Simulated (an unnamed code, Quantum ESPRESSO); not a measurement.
# Screening and band shifts of Ti2NO2 MXene, 1 layer, part 4 of 6

How does Ti2NO2 MXene, 1 layer respond to a gate-like field without added charge?

Quantum ESPRESSO 7.5; plane-wave DFT, PBE, GBRV ultrasoft pseudopotentials; geometry and cross-check by the unnamed code with PAW datasets.

So far. Step 4 (Electrostatic potential): The vacuum is flat to 0.1 meV/Å, so its level is well defined. Inside the slab the curve depends on the local part of the pseudopotentials; only the vacuum level has a meaning of its own. Step 6 (Ground state: field 0.1 V/Å): The dipole goes from 0.0000 to 0.0235 e Å, 0.2351 e Å per V/Å.

## (7) Electrostatic potential

Input file f1.pot.in:

```
&inputpp
  prefix = 'f1'
  outdir = './out'
  filplot = 'f1.pot.dat'
  plot_num = 11
/
```

Started as:

```console
OMP_NUM_THREADS=1 mpirun -n 4 pp.x -in f1.pot.in > f1.pot.out
```

This step gave:

* slope of the potential above: 0.1000 eV/Å
* upper vacuum line continued to the top atoms, over the Fermi level: 5.674 eV
* slope of the potential below: 0.09999 eV/Å
* lower vacuum line continued to the bottom atoms, over the Fermi level: 5.778 eV

The slope in the vacuum is 0.100 eV/Å for an applied 0.10 V/Å, as it should be.

## (8) Self-consistent run: field 0.2 V/Å

Input file f2.in:

```
&control
  prefix = 'f2'
  outdir = './out'
  pseudo_dir = './pseudo'
  calculation = 'scf'
  tprnfor = .true.
  tefield = .true.
  dipfield = .true.
/
&system
  ibrav = 0
  nat = 5
  ntyp = 3
  ecutwfc = 40
  ecutrho = 200
  occupations = 'smearing'
  smearing = 'fd'
  degauss = 0.004
  edir = 3
  emaxpos = 0.97
  eopreg = 0.04
  eamp = 0.00388938
/
&electrons
  conv_thr = 1e-09
  mixing_beta = 0.4
  electron_maxstep = 120
  mixing_mode = 'plain'
  startingpot = 'file'
/
ATOMIC_SPECIES
  O   15.9990  o_pbe_v1.2.uspp.F.UPF
  Ti  47.8670  ti_pbe_v1.4.uspp.F.UPF
  N   14.0070  n_pbe_v1.2.uspp.F.UPF
CELL_PARAMETERS angstrom
  2.99865505084287 -0.00000000000000 0.00000000000000
  -1.49932752542144 2.59691145121644 -0.00000000000000
  0.00000000000000 -0.00000000000000 21.71584133400000
ATOMIC_POSITIONS crystal
  O   0.333333333333 0.666666666667 0.398344859089
  Ti  0.666666666667 0.333333333333 0.441682227255
  N   -0.000000000000 -0.000000000000 0.499999999493
  Ti  0.333333333333 0.666666666667 0.558317773353
  O   0.666666666667 0.333333333333 0.601655140810
K_POINTS automatic
  12 12 1 0 0 0
```

Started as:

```console
cp -r out/f0.save out/f2.save
OMP_NUM_THREADS=1 mpirun -n 4 pw.x -nk 4 -in f2.in > f2.out
```

Log:

```text
[banner, memory and clock lines left out]
Program PWSCF v.7.5 starts
[...]
number of electrons       =        41.00
     number of Kohn-Sham states=           25
     kinetic-energy cutoff     =      40.0000  Ry
     charge density cutoff     =     200.0000  Ry
[...]
number of k points=    74  Fermi-Dirac smearing, width (Ry)=  0.0040
[...]
Dense  grid:    54527 G-vectors     FFT dimensions: (  25,  25, 192)
[...]
The initial density is read from file :
[...]
negative rho (up, down):  5.287E-03 0.000E+00
[...]
Starting wfcs are   32 randomized atomic wfcs
[...]
negative rho (up, down):  5.268E-03 0.000E+00
[...]
estimated scf accuracy    <       0.12788256 Ry
[...]
negative rho (up, down):  5.177E-03 0.000E+00
[...]
estimated scf accuracy    <       9.52996326 Ry
[...]
negative rho (up, down):  5.215E-03 0.000E+00
[...]
estimated scf accuracy    <       0.03599291 Ry
[...]
negative rho (up, down):  5.233E-03 0.000E+00
[...]
estimated scf accuracy    <       0.00432503 Ry
[...]
negative rho (up, down):  5.247E-03 0.000E+00
[...]
estimated scf accuracy    <       0.00035322 Ry
[...]
negative rho (up, down):  5.269E-03 0.000E+00
[...]
estimated scf accuracy    <       0.00008645 Ry
[...]
negative rho (up, down):  5.276E-03 0.000E+00
[...]
estimated scf accuracy    <       0.00003135 Ry
[...]
negative rho (up, down):  5.284E-03 0.000E+00
[...]
estimated scf accuracy    <       0.00000771 Ry
[...]
negative rho (up, down):  5.284E-03 0.000E+00
[...]
estimated scf accuracy    <       0.00000148 Ry
[...]
negative rho (up, down):  5.285E-03 0.000E+00
[...]
estimated scf accuracy    <       0.00000028 Ry
[...]
negative rho (up, down):  5.286E-03 0.000E+00
[...]
estimated scf accuracy    <       0.00000005 Ry
[...]
negative rho (up, down):  5.286E-03 0.000E+00
[...]
estimated scf accuracy    <          2.8E-09 Ry
[...]
negative rho (up, down):  5.286E-03 0.000E+00
[...]
Computed dipole along edir(3) :
        Dipole                0.0889 Ry au,          0.2260 Debye
        Dipole field          0.0010 Ry au,
        E field amplitude [Ha a.u.]:  3.8894E-03
        Potential amp.        0.2293 Ry
        Total length         39.3955 bohr
[...]
the Fermi energy is    -0.0195 ev
!    total energy              =    -323.83601641 Ry
     estimated scf accuracy    <          5.1E-10 Ry
     smearing contrib. (-TS)   =      -0.00231899 Ry
     internal energy E=F+TS    =    -323.83369742 Ry
[...]
one-electron contribution =   -2969.19530202 Ry
     hartree contribution      =    1485.82604754 Ry
     xc contribution           =     -56.15564992 Ry
     ewald contribution        =    1215.69181150 Ry
     electric field correction =      -0.00060453 Ry
     convergence has been achieved in  13 iterations
     negative rho (up, down):  5.286E-03 0.000E+00
[...]
Total force =     0.005739     Total SCF correction =     0.000100
[...]
```

This step gave:

- free energy: -4406.0135 eV
- energy at zero smearing: -4405.9977 eV
- Fermi energy: -0.0195 eV
- dipole along the normal: 0.04705 e·Å

The dipole goes from 0.0000 to 0.0471 e Å, 0.2353 e Å per V/Å.

## (9) Potential by pp.x

Input file f2.pot.in:

```
&inputpp
  prefix = 'f2'
  outdir = './out'
  filplot = 'f2.pot.dat'
  plot_num = 11
/
```

Started as:

```console
OMP_NUM_THREADS=1 mpirun -n 4 pp.x -in f2.pot.in > f2.pot.out
```

Read from the output:

```
slope of the potential above                                          : 0.2000 eV/Å
upper vacuum line continued to the top atoms, over the Fermi level    : 5.622 eV
slope of the potential below                                          : 0.2000 eV/Å
lower vacuum line continued to the bottom atoms, over the Fermi level : 5.832 eV
```

The slope in the vacuum is 0.200 eV/Å for an applied 0.20 V/Å, as it should be.

## (10) Band structure: field 0.2 V/Å

Input file f2.bands.in:

```
&control
  prefix = 'f2.bands'
  outdir = './out'
  pseudo_dir = './pseudo'
  calculation = 'bands'
  tefield = .true.
  dipfield = .true.
/
&system
  ibrav = 0
  nat = 5
  ntyp = 3
  ecutwfc = 40
  ecutrho = 200
  occupations = 'smearing'
  smearing = 'fd'
  degauss = 0.004
  edir = 3
  emaxpos = 0.97
  eopreg = 0.04
  eamp = 0.00388938
  nbnd = 26
/
&electrons
  conv_thr = 1e-07
  mixing_beta = 0.4
  electron_maxstep = 120
  mixing_mode = 'local-TF'
/
ATOMIC_SPECIES
  O   15.9990  o_pbe_v1.2.uspp.F.UPF
  Ti  47.8670  ti_pbe_v1.4.uspp.F.UPF
  N   14.0070  n_pbe_v1.2.uspp.F.UPF
CELL_PARAMETERS angstrom
  2.99865505084287 -0.00000000000000 0.00000000000000
  -1.49932752542144 2.59691145121644 -0.00000000000000
  0.00000000000000 -0.00000000000000 21.71584133400000
ATOMIC_POSITIONS crystal
  O   0.333333333333 0.666666666667 0.398344859089
  Ti  0.666666666667 0.333333333333 0.441682227255
  N   -0.000000000000 -0.000000000000 0.499999999493
  Ti  0.333333333333 0.666666666667 0.558317773353
  O   0.666666666667 0.333333333333 0.601655140810
K_POINTS crystal_b
4
  0.0000000000 0.0000000000 0.0000000000 14
  0.5000000000 0.0000000000 0.0000000000 14
  0.3333333333 0.3333333333 0.0000000000 14
  0.0000000000 0.0000000000 0.0000000000 1
```

Started as:

```console
cp -r out/f2.save out/f2.bands.save
cp out/f2.xml out/f2.bands.xml
OMP_NUM_THREADS=1 mpirun -n 4 pw.x -nk 4 -in f2.bands.in > f2.bands.out
```

Log:

```text
[banner, memory and clock lines left out]
Program PWSCF v.7.5 starts
[citation notice left out]

[...]
bravais-lattice index     =            0
     lattice parameter (alat)  =       5.6666  a.u.
     unit-cell volume          =    1141.1873 (a.u.)^3
     number of atoms/cell      =            5
     number of atomic types    =            3
     number of electrons       =        41.00
     number of Kohn-Sham states=           26
     kinetic-energy cutoff     =      40.0000  Ry
     charge density cutoff     =     200.0000  Ry
     Exchange-correlation= SLA  PW   PBE  PBE
                           (   1   4   3   4   0   0   0)

[...]
PseudoPot. # 1 for O  read from file:
     ./pseudo/o_pbe_v1.2.uspp.F.UPF
     Pseudo is Ultrasoft + core correction, Zval =  6.0
     Generated by new atomic code, or converted to UPF format
     Using radial grid of  737 points,  5 beta functions with:
                l(1) =   0
                l(2) =   0
                l(3) =   1
                l(4) =   1
                l(5) =   2
     Q(r) pseudized with  8 coefficients,  rinner =    0.900   0.900   0.900
                                                       0.900   0.900

     PseudoPot. # 2 for Ti read from file:
     ./pseudo/ti_pbe_v1.4.uspp.F.UPF
     Pseudo is Ultrasoft + core correction, Zval = 12.0
     Generated by new atomic code, or converted to UPF format
     Using radial grid of  851 points,  6 beta functions with:
                l(1) =   0
                l(2) =   0
                l(3) =   1
                l(4) =   1
                l(5) =   2
                l(6) =   2
     Q(r) pseudized with  6 coefficients,  rinner =    1.000   1.000   1.000
                                                       1.000   1.000

     PseudoPot. # 3 for N  read from file:
     ./pseudo/n_pbe_v1.2.uspp.F.UPF
     Pseudo is Ultrasoft + core correction, Zval =  5.0
     Generated by new atomic code, or converted to UPF format
     Using radial grid of  729 points,  4 beta functions with:
                l(1) =   0
                l(2) =   0
                l(3) =   1
                l(4) =   1
     Q(r) pseudized with  8 coefficients,  rinner =    0.900   0.900   0.900

     atomic species   valence    mass     pseudopotential
     O                 6.00    15.99900     O ( 1.00)
     Ti               12.00    47.86700     Ti( 1.00)
     N                 5.00    14.00700     N ( 1.00)

     No symmetry found

[...]
number of k points=    43  Fermi-Dirac smearing, width (Ry)=  0.0040
[...]
Dense  grid:    54527 G-vectors     FFT dimensions: (  25,  25, 192)

     Smooth grid:    39141 G-vectors     FFT dimensions: (  24,  24, 180)

     Check: negative core charge=   -0.000003

     The potential is recalculated from file :
     ./out/f2.bands.save/charge-density

     negative rho (up, down):  5.286E-03 0.000E+00

     Adding external electric field

     Computed dipole along edir(3) :
        Dipole                0.0889 Ry au,          0.2260 Debye
        Dipole field          0.0010 Ry au,

        E field amplitude [Ha a.u.]:  3.8894E-03
        Potential amp.        0.2293 Ry
        Total length         39.3955 bohr

     Starting wfcs are   32 randomized atomic wfcs

     Band Structure Calculation
     Davidson diagonalization with overlap

     ethr =  2.44E-10,  avg # of iterations = 27.0

     End of band structure calculation

          k = 0.0000 0.0000 0.0000 (  4871 PWs)   bands (ev):

   -58.2713 -58.2349 -34.6662 -34.4063 -34.3121 -34.3121 -34.2915 -34.2915
   -19.3309 -19.1218 -15.5395  -6.8654  -5.7528  -5.7528  -5.0365  -4.9775
    -4.9775  -2.7899  -2.2868  -2.2868  -0.0042  -0.0042   0.7511   0.9251
     0.9251   2.1717

          k = 0.0357 0.0206 0.0000 (  4863 PWs)   bands (ev):

   -58.2703 -58.2342 -34.6640 -34.4077 -34.3170 -34.3139 -34.2983 -34.2924
   -19.3196 -19.1151 -15.5394  -6.8529  -5.7709  -5.7411  -5.0215  -4.9987
    -4.9710  -2.7529  -2.3905  -2.3362   0.0289   0.0490   0.6722   0.9262
     1.0179   2.1594

[...]
```

Band numbers count within the set of bands kept for display. Electronic bands along the path, in eV, zero at the Fermi level; # counts the bands kept:

| point | #6 | #7 | #8 | #9 | #10 | #11 | #12 | #13 |
| --- | --- | --- | --- | --- | --- | --- | --- | --- |
| Γ | -4.96 | -2.77 | -2.27 | -2.27 | 0.02 | 0.02 | 0.77 | 0.94 |
| M | -4.48 | -4.42 | -3.46 | -3.33 | -0.38 | 1.02 | 1.56 | 1.78 |
| K | -4.43 | -4.40 | -3.79 | -3.75 | 0.55 | 0.95 | 0.96 | 1.75 |
| Γ | -4.96 | -2.77 | -2.27 | -2.27 | 0.02 | 0.02 | 0.77 | 0.94 |

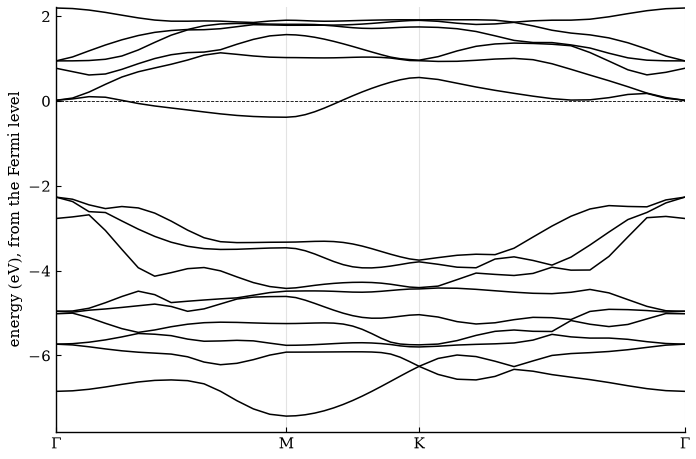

Electronic bands along the path.

Upper empty bands that drop with the field can be states of the vacuum, held by the sawtooth; they depend on the cell's width.

## (11) Self-consistent run: field 0.4 V/Å

f3.in is the input of step 8 with these lines changed:

```diff
@@ -1,3 +1,3 @@
 &control
-  prefix = 'f2'
+  prefix = 'f3'
   outdir = './out'
@@ -21,3 +21,3 @@
   eopreg = 0.04
-  eamp = 0.00388938
+  eamp = 0.00777876
 /
```

Started as:

```console
cp -r out/f0.save out/f3.save
OMP_NUM_THREADS=1 mpirun -n 4 pw.x -nk 4 -in f3.in > f3.out
```

Log:

```text
[banner, memory and clock lines left out]
Program PWSCF v.7.5 starts
[...]
number of electrons       =        41.00
     number of Kohn-Sham states=           25
     kinetic-energy cutoff     =      40.0000  Ry
     charge density cutoff     =     200.0000  Ry
[...]
number of k points=    74  Fermi-Dirac smearing, width (Ry)=  0.0040
[...]
Dense  grid:    54527 G-vectors     FFT dimensions: (  25,  25, 192)
[...]
The initial density is read from file :
[...]
negative rho (up, down):  5.287E-03 0.000E+00
[...]
Starting wfcs are   32 randomized atomic wfcs
[...]
negative rho (up, down):  5.212E-03 0.000E+00
[...]
estimated scf accuracy    <       0.42046480 Ry
[...]
negative rho (up, down):  5.532E-03 0.000E+00
[...]
estimated scf accuracy    <     100.21477648 Ry
[...]
negative rho (up, down):  5.262E-03 0.000E+00
[...]
estimated scf accuracy    <       0.13097131 Ry
[...]
negative rho (up, down):  5.135E-03 0.000E+00
[...]
estimated scf accuracy    <       0.06615912 Ry
[...]
negative rho (up, down):  5.115E-03 0.000E+00
[...]
estimated scf accuracy    <       0.03744559 Ry
[...]
negative rho (up, down):  5.117E-03 0.000E+00
[...]
estimated scf accuracy    <       0.02109810 Ry
[...]
negative rho (up, down):  5.142E-03 0.000E+00
[...]
estimated scf accuracy    <       0.01233146 Ry
[...]
negative rho (up, down):  5.179E-03 0.000E+00
[...]
estimated scf accuracy    <       0.00679959 Ry
[...]
negative rho (up, down):  5.224E-03 0.000E+00
[...]
estimated scf accuracy    <       0.00291609 Ry
[...]
negative rho (up, down):  5.275E-03 0.000E+00
[...]
estimated scf accuracy    <       0.00077438 Ry
[...]
negative rho (up, down):  5.276E-03 0.000E+00
[...]
estimated scf accuracy    <       0.00007867 Ry
[...]
negative rho (up, down):  5.278E-03 0.000E+00
[...]
estimated scf accuracy    <       0.00000748 Ry
[...]
negative rho (up, down):  5.279E-03 0.000E+00
[...]
estimated scf accuracy    <       0.00000130 Ry
[...]
negative rho (up, down):  5.281E-03 0.000E+00
[...]
estimated scf accuracy    <       0.00000064 Ry
[...]
negative rho (up, down):  5.282E-03 0.000E+00
[...]
estimated scf accuracy    <       0.00000007 Ry
[...]
negative rho (up, down):  5.282E-03 0.000E+00
[...]
estimated scf accuracy    <       0.00000005 Ry
[...]
negative rho (up, down):  5.282E-03 0.000E+00
[...]
estimated scf accuracy    <       0.00000002 Ry
[...]
negative rho (up, down):  5.282E-03 0.000E+00
[...]
estimated scf accuracy    <          2.1E-09 Ry
[...]
negative rho (up, down):  5.282E-03 0.000E+00
[...]
Computed dipole along edir(3) :
        Dipole                0.1778 Ry au,          0.4520 Debye
        Dipole field          0.0020 Ry au,
        E field amplitude [Ha a.u.]:  7.7788E-03
        Potential amp.        0.4586 Ry
        Total length         39.3955 bohr
[...]
the Fermi energy is     0.0103 ev
!    total energy              =    -323.83705368 Ry
     estimated scf accuracy    <          6.6E-11 Ry
     smearing contrib. (-TS)   =      -0.00231887 Ry
     internal energy E=F+TS    =    -323.83473481 Ry
[...]
one-electron contribution =   -2969.18789163 Ry
     hartree contribution      =    1485.81924283 Ry
     xc contribution           =     -56.15547925 Ry
     ewald contribution        =    1215.69181150 Ry
     electric field correction =      -0.00241826 Ry
     convergence has been achieved in  19 iterations
     negative rho (up, down):  5.282E-03 0.000E+00
[...]
Total force =     0.011132     Total SCF correction =     0.000028
[...]
```

Read from the output:

```
free energy             : -4406.0276 eV
energy at zero smearing : -4406.0118 eV
Fermi energy            : 0.0103 eV
dipole along the normal : 0.09410 e·Å
```

The dipole goes from 0.0000 to 0.0941 e Å, 0.2353 e Å per V/Å.

## (12) Potential by pp.x

Input file f3.pot.in:

```
&inputpp
  prefix = 'f3'
  outdir = './out'
  filplot = 'f3.pot.dat'
  plot_num = 11
/
```

Started as:

```console
OMP_NUM_THREADS=1 mpirun -n 4 pp.x -in f3.pot.in > f3.pot.out
```

Numbers from this step:

* slope of the potential above: 0.4000 eV/Å
* upper vacuum line continued to the top atoms, over the Fermi level: 5.520 eV
* slope of the potential below: 0.4000 eV/Å
* lower vacuum line continued to the bottom atoms, over the Fermi level: 5.941 eV

The slope in the vacuum is 0.400 eV/Å for an applied 0.40 V/Å, as it should be.

Each curve counts from the Fermi level of its own run.

The potential energy (potential at 0 V/Å) oscillates, so the rows of the table below give means over windows of 2 Å about each position, cut where the curve ends. Its maxima inside the range that stand out by 2 % of the span (Å: eV): 10.4: -7.03, 11.3: -7.03. Its minima: 9.6: -20.0, 10.9: -11.5, 12.1: -20.0.

The runs together. Table of potential energy by z; means over each step:

| z (Å) | potential at 0 V/Å (eV) | potential at 0.1 V/Å (eV) | potential at 0.2 V/Å (eV) | potential at 0.4 V/Å (eV) |
| --- | --- | --- | --- | --- |
| 0 | 5.73 | 5.01 | 4.29 | 2.86 |
| 2 | 5.73 | 5.11 | 4.50 | 3.28 |
| 4 | 5.73 | 5.31 | 4.90 | 4.08 |
| 6 | 5.72 | 5.50 | 5.29 | 4.87 |
| 8 | -0.608 | -0.652 | -0.697 | -0.785 |
| 10 | -13.3 | -13.3 | -13.3 | -13.3 |
| 12 | -13.4 | -13.4 | -13.4 | -13.4 |
| 14 | 1.89 | 1.95 | 2.01 | 2.14 |
| 16 | 5.72 | 5.96 | 6.21 | 6.69 |
| 18 | 5.73 | 6.17 | 6.61 | 7.49 |
| 20 | 5.73 | 6.37 | 7.01 | 8.29 |

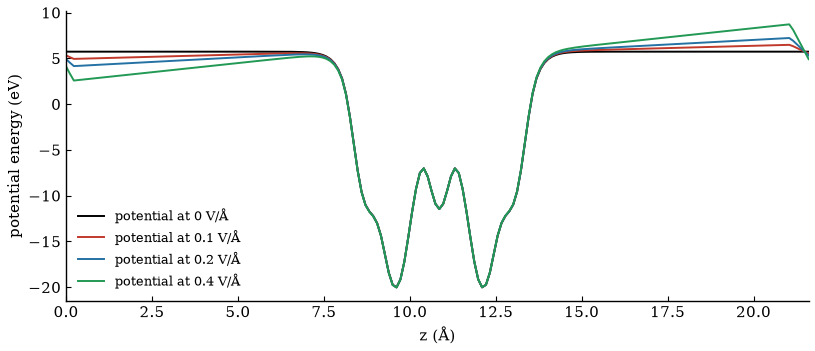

Potential energy against z.

[end of part 4 of 6]

[Logs are printed without paths, hosts, clocks, repeated set-up lines and the standing remarks that a program may print on its own settings, such as how far it seeks lower states.]

[Hosts, paths, dates, database ids (printed as entryN), source tags and the programs' standing remarks are cut or masked in the printed files.]

[Maps of the electrostatic potential energy from the unnamed code leave out the sawtooth potential of an applied field or a dipole correction, so their vacuum need not be flat; planar profiles and work functions include it.]
